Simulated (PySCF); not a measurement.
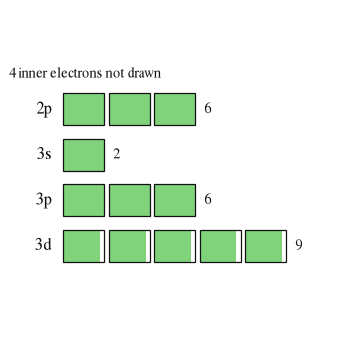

The outer shells of the nominal configuration: a box for each of the 2l + 1 orbitals, shaded by the share of the shell that is filled, with the electron count at the right.

**Atomic calculation for Co**

- system: Co, configuration 1s2 2s2 2p6 3s2 3p6 3d9, multiplicity 2.
- method: unrestricted M06, aug-cc-pwCVTZ, non-relativistic, point nucleus (PySCF)

**Input**
```python
from pyscf import gto, scf, dft, mp, cc
import basis_set_exchange as bse
mol = gto.M(atom="Co 0 0 0", charge=0, spin=1, symmetry="D2h",
            basis=gto.basis.parse(bse.get_basis("aug-cc-pwCVTZ", elements=["Co"], fmt="nwchem")))
mf = dft.UKS(mol, xc="M06")
mf.irrep_nelec = {'Ag': (5, 4), 'B1g': (1, 1), 'B2g': (1, 1), 'B3g': (1, 1), 'B1u': (2, 2), 'B2u': (2, 2), 'B3u': (2, 2)}
mf.kernel()
```

The script is an equivalent of what the driver set up; the driver started from orbitals of its own, so the log can be shorter than this script's would be, and it computed the properties (radii, ⟨L²⟩, response) afterwards. It held the occupations shell by shell, which the script's counts by irreducible representation don't always enforce.

Hardware: 1 CPU thread, shared host.

**Log (extracts)**
```
damping factor = 0
level_shift factor = 0
DIIS = <class 'pyscf.scf.diis.CDIIS'>
diis_start_cycle = 1
diis_space = 10
diis_damp = 0
SCF conv_tol = 1e-09
SCF conv_tol_grad = None
number electrons alpha = 14  beta = 13
XC functionals = M06
    Y. Zhao and D. G. Truhlar.,  Theor. Chem. Acc. 120, 215 (2008)
    Y. Zhao and D. G. Truhlar.,  Theor. Chem. Acc. 120, 215 (2008)
cycle= 1 E= -1382.46827550429  delta_E= 0.106  |g|= 0.746  |ddm|= 1.18
cycle= 2 E= -1381.70857896059  delta_E= 0.76  |g|= 2.31  |ddm|= 1.16
cycle= 3 E= -1382.5477721319  delta_E= -0.839  |g|= 0.482  |ddm|= 0.853
cycle= 4 E= -1382.6087222088  delta_E= -0.061  |g|= 0.167  |ddm|= 0.448
cycle= 5 E= -1382.60574597116  delta_E= 0.00298  |g|= 0.23  |ddm|= 1.07
cycle= 6 E= -1382.61121160329  delta_E= -0.00547  |g|= 0.193  |ddm|= 0.13
cycle= 7 E= -1382.61117892486  delta_E= 3.27e-05  |g|= 0.0576  |ddm|= 0.388
cycle= 8 E= -1382.60705065022  delta_E= 0.00413  |g|= 0.272  |ddm|= 0.309
cycle= 9 E= -1382.61635356142  delta_E= -0.0093  |g|= 0.145  |ddm|=  1.1
cycle= 10 E= -1382.61678324319  delta_E= -0.00043  |g|= 0.16  |ddm|= 0.0567
[... 87 cycles left out ...]
cycle= 48 E= -1382.59653292453  delta_E= 3.35e-05  |g|= 0.00908  |ddm|= 0.00831
cycle= 49 E= -1382.59660486054  delta_E= -7.19e-05  |g|= 0.00645  |ddm|= 0.0567
cycle= 50 E= -1382.59669080065  delta_E= -8.59e-05  |g|= 0.00634  |ddm|= 0.0406
cycle= 51 E= -1382.59666949355  delta_E= 2.13e-05  |g|= 0.00842  |ddm|= 0.0302
cycle= 52 E= -1382.59665815857  delta_E= 1.13e-05  |g|= 0.00894  |ddm|= 0.0138
cycle= 53 E= -1382.59665962652  delta_E= -1.47e-06  |g|= 0.00912  |ddm|= 0.0046
cycle= 54 E= -1382.59668423193  delta_E= -2.46e-05  |g|= 0.00834  |ddm|= 0.01
cycle= 55 E= -1382.59666885397  delta_E= 1.54e-05  |g|= 0.00956  |ddm|= 0.0148
cycle= 56 E= -1382.59666104758  delta_E= 7.81e-06  |g|= 0.0097  |ddm|= 0.0102
cycle= 5
```

**Outcome**

- outcome: not converged
- total energy: −1382.5977 hartree
- kinetic energy: 1381.0271 hartree
- ⟨S²⟩: 0.784
- ⟨L²⟩: 6.10
- SCF iterations: 170
- CPU time: 3.7 min (integrals apart)

**Diagnosis**

The run did not meet its convergence test in 170 iterations, so its last values are not results. This is not the ground configuration of the species.
